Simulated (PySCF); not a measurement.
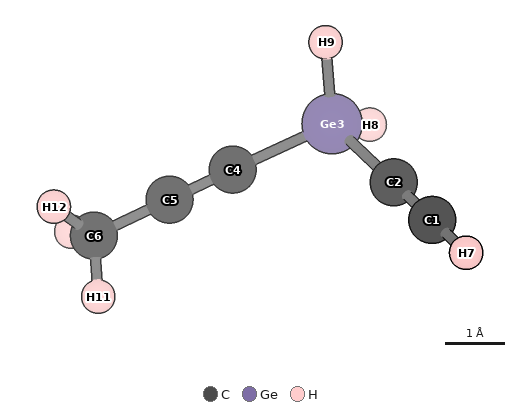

The structure as given in the input (ball-and-stick view, seen at a tilt; atoms are numbered from 1 in the order of the input). Sticks mark near contacts. Bond lengths as drawn: C–C 1.20 to 1.45 Å, C–Ge 1.89 to 1.90 Å, C–H 1.05 to 1.09 Å and Ge–H 1.50 Å.

**C₅H₆Ge: excited-state calculation**

The run: excited-state calculation of C₅H₆Ge, SMILES C#[C][GeH2][C]#CC. Method and program: TDDFT PBE0/def2-SVPD, vertical, gas phase, core orbitals frozen in the response (PySCF 2.14.0).

The geometry comes from this level: GFN2-xTB.

## The input
```
{"job": {"kind": "uv", "xc": "PBE0", "basis": "def2-SVPD", "nstates": 6, "ntriplets": 2}, "charge": 0, "multiplicity": 1}
C     -3.240751    -1.324864     0.511343
C     -2.538367    -0.369758     0.309688
Ge    -1.414566     1.125091    -0.010453
C      0.373858     0.522624    -0.115757
C      1.509693     0.122328    -0.178624
C      2.873632    -0.352151    -0.250185
H     -3.858920    -2.158701     0.689868
H     -1.560344     2.093255     1.124641
H     -1.816316     1.767314    -1.303665
H      3.547096     0.378898     0.196915
H      2.965270    -1.294447     0.289696
H      3.160913    -0.510274    -1.289493
```

The first line tells a small driver script what to run in PySCF; the rest is the geometry in Å.

Hardware: 1 CPU thread, shared host.

Launch command:
```bash
OMP_NUM_THREADS=1 python <driver script> task.json out
```

## What the program printed
```
coarse grid: 48152 points
cycle   1  E = -2270.0411264087  dE =  4.534e-02  |g| = 5.943e-01  |ddm| = 8.535e+00
cycle   2  E = -2270.0301342412  dE =  1.099e-02  |g| = 6.516e-01  |ddm| = 3.257e+00
cycle   3  E = -2270.1098840907  dE = -7.975e-02  |g| = 8.366e-02  |ddm| = 1.801e+00
cycle   4  E = -2270.1105042646  dE = -6.202e-04  |g| = 6.634e-02  |ddm| = 2.679e-01
cycle   5  E = -2270.1116220521  dE = -1.118e-03  |g| = 8.659e-03  |ddm| = 1.086e-01
cycle   6  E = -2270.1116365939  dE = -1.454e-05  |g| = 2.700e-03  |ddm| = 2.790e-02
cycle   7  E = -2270.1116379197  dE = -1.326e-06  |g| = 1.486e-03  |ddm| = 6.890e-03
final grid: 101312 points
cycle   8  E = -2270.1116295447  dE =  2.049e-06  |g| = 3.208e-03  |ddm| = 1.001e-02
cycle   9  E = -2270.1116195437  dE =  1.000e-05  |g| = 7.026e-03  |ddm| = 1.321e-02
cycle  10  E = -2270.1116321718  dE = -1.263e-05  |g| = 1.528e-04  |ddm| = 9.070e-03
cycle  11  E = -2270.1116321767  dE = -4.880e-09  |g| = 5.358e-05  |ddm| = 2.653e-04
cycle  12  E = -2270.1116321774  dE = -7.508e-10  |g| = 3.649e-06  |ddm| = 1.086e-04
```

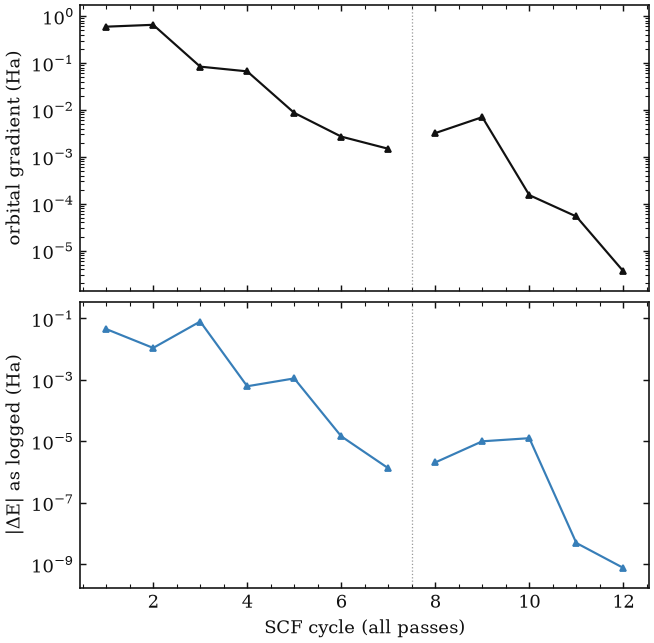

Convergence of the self-consistent field: orbital gradient and size of the energy change against the SCF cycle. The dotted line marks the change from a coarse to the final integration grid. The first 7 cycles use a coarse grid, the final grid takes over at cycle 8, and the field converges after 12 cycles in all.

```
converged SCF energy = -2270.1116321774

Static polarisability (au): isotropic 85.905, principal 62.333 81.251 114.132

Singlet excitations
state   eV       nm        f      main configurations
  1   6.1089    203.0   0.00027   H->L 0.43, H->L+2 0.21, H-1->L+1 0.20
  2   6.2568    198.2   0.00045   H-1->L+1 0.28, H-2->L 0.24, H-3->L+1 0.16
  3   6.3378    195.6   0.00378   H->L+1 0.35, H-1->L 0.34, H-1->L+2 0.13
  4   6.3655    194.8   0.00030   H-2->L 0.34, H-1->L+1 0.30, H-1->L+5 0.10
  5   6.5328    189.8   0.00866   H-2->L+1 0.33, H-3->L 0.33, H->L+1 0.09
  6   6.5811    188.4   0.00115   H-3->L+1 0.57, H-2->L 0.14, H-1->L+5 0.10

Triplet excitations (Tamm-Dancoff, eV): 5.0493 5.0795
```

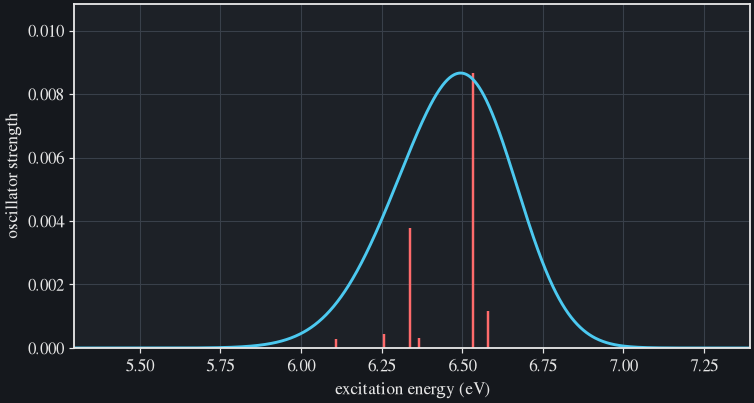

Computed excitations as sticks (degenerate states added up, dark ones marked on the axis), with a Gaussian envelope of 0.35 eV full width at half maximum, scaled to the tallest. Of the 6 states the lowest lies at 6.11 eV (f = 0.000); the strongest line is at 6.53 eV, or 190 nm (f = 0.009).

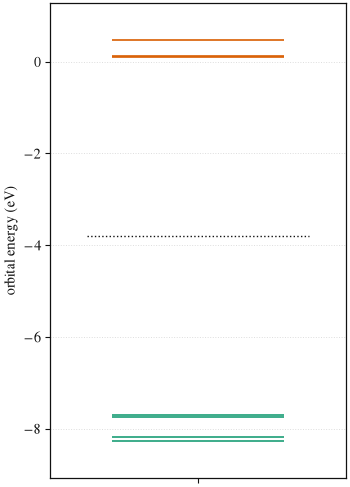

Orbital energies near the frontier; the dotted line parts filled from empty levels, and levels within 0.02 eV of each other stand side by side. Highest filled −7.69 eV, lowest empty 0.09 eV, 7.78 eV apart.

## Summary

```json
{"quantity": "outcome", "value": "converged"}
{"quantity": "total energy", "value": "−2270.111632 hartree"}
{"quantity": "HOMO", "value": "−7.69 eV"}
{"quantity": "LUMO", "value": "0.09 eV"}
{"quantity": "dipole moment", "value": "1.29 D"}
{"quantity": "mean polarisability", "value": "85.91 a.u."}
{"quantity": "lowest singlet excitation", "value": "6.11 eV"}
{"quantity": "wall time", "value": "17 s"}
{"quantity": "peak memory", "value": "0.85 GiB"}
```

## Notes

Spin–orbit coupling is left out, which matters for the heavy atoms.

Hardware: one thread of Arm Neoverse V2. The machine was shared with other jobs.
